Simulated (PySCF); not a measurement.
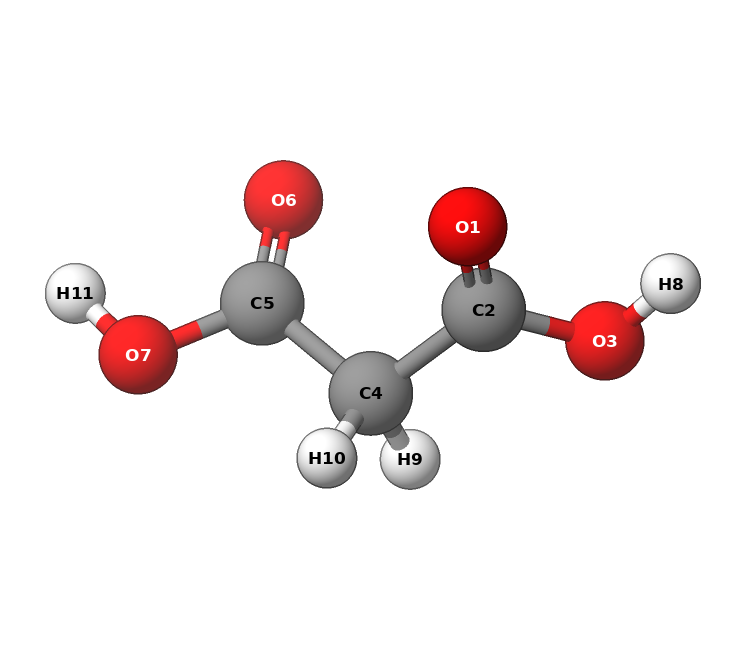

The computed structure is the end point of a PBE0-D3(BJ)/def2-SVP optimisation. No frequency run is at hand to confirm it as a minimum. Electric field gradients from the ground-state density, B3LYP/def2-TZVP (PySCF 2.14.0), non-relativistic apart from any core potentials.

Give the largest field-gradient component, the quadrupole coupling constant and the asymmetry for 17O at O1 (Q = −25.6 mb), 17O at O3 (Q = −25.6 mb), 17O at O6 (Q = −25.6 mb), 17O at O7 (Q = −25.6 mb).

```
atom  V_zz (a.u.)  e²qQ/h (MHz)     η
  O1       −1.514          9.11  0.22
  O3        1.467         −8.82  0.49
  O6       −1.519          9.14  0.22
  O7        1.476         −8.88  0.50
```

Time and hardware: the B3LYP/def2-TZVP indirect spin-spin coupling run behind this (11 atoms in its input) took 21 s on one thread (processor not recorded).
